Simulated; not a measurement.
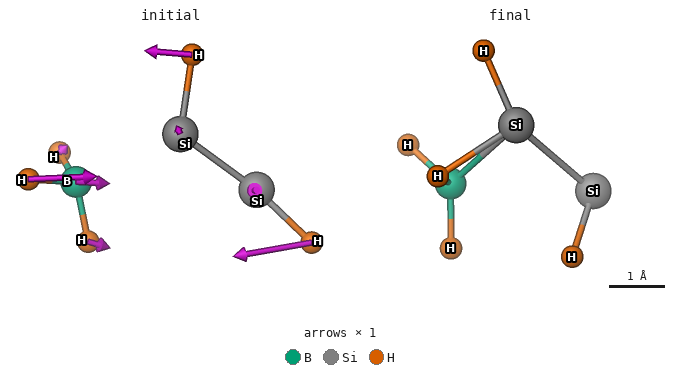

The structure of BSi2H5 before (left) and after (right) a relaxation, at one scale. The purple arrows give the displacements, at their true length.

Style: ball-and-stick. Shown at a tilt.

Level of theory: RKS PBE-D4/def2-SVP. Settings: force threshold 0.03 eV/Å; at most 250 steps.

Summarise the run.

Answer. An H atom moves most after the best rigid fit: 1.55 Å. Largest moves by element: H 1.55 Å, B 0.67 Å, Si 0.64 Å. Among the contacts that change: H–Si 2.938 → 1.736 Å, B–Si 3.359 → 2.641 Å, Si–Si 1.833 → 2.230 Å, B–Si 2.320 → 1.997 Å. New bonds form, among them: H–Si (2.94 → 1.74 Å). Bond angles that change, for instance: Si–Si–H 167.3° → 87.9°, Si–Si–H 117.3° → 143.2°, H–B–H 109.5° → 119.7°. After 15 accepted moves (16 points after the start) the energy has fallen by 3.048 eV. Largest force component: 7.7 eV/Å at the start, 0.023 eV/Å at the end. The line search rejected the trial step at point 12 of the run, counted from 0.

Time and hardware: the run behind this (8 atoms in its input) needed 16 s on 2 threads of AMD EPYC 7R32. Command: `dft run in.yaml --threads 2 --pin off --events-out ev --progress --plain --max-ram 4352MiB`. The host was shared, so the time is rough. The program was a development build.
